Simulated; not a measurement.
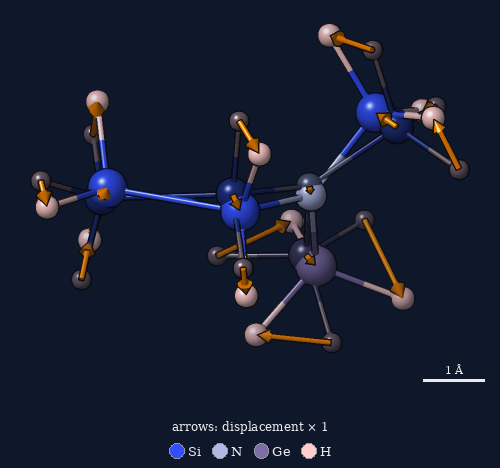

A relaxation of GeSi₃NH₁₁. The starting structure is drawn faded, the final one solid; orange arrows show the displacements, at their true length. The two geometries are superimposed by the best rigid fit.

Style: ball-and-stick. Shown from a free direction.

The start comes from PBE-D4/def2-SVP.

Method: RKS PBE0-D4/def2-TZVP. Set-up: force threshold 0.005 eV/Å; at most 150 steps.

### Which element moves most?

Hydrogen: up to 1.74 Å, against 0.49 Å for silicon.

### What happened in the run?

The atom that moves furthest after the best rigid fit is an H atom (1.74 Å). Largest moves by element: H 1.74 Å, Si 0.49 Å, Ge 0.25 Å, N 0.15 Å. Some distances before and after: N–Si 1.766 → 1.729 Å, Ge–N 1.876 → 1.854 Å, H–Si 1.508 → 1.489 Å, Ge–H 1.555 → 1.537 Å. Among the angles between lasting bonds that change: N–Ge–H 110.9° → 106.4°, Si–Si–H 108.3° → 111.2°, Si–Si–H 112.6° → 110.0°. Among other motions, groups turn about Ge–N by about 75°, N–Si by about 30°. After 36 accepted moves (38 points after the start) the energy has fallen by 9.63 kJ/mol. The largest force component goes from 0.45 to 0.0041 eV/Å. The line search rejected the trial steps at points 10, 28 of the run, counted from 0.

Time and hardware: the PBE0-D4/def2-TZVP relaxation behind this (16 atoms in its input) took 5.7 min of wall time on 4 threads of Arm Neoverse V1. The command was `dft run in.yaml --threads 4 --pin off --events-out ev --progress --plain --max-ram 11315MiB`. The host was shared, so the time is rough. The program was a development build.
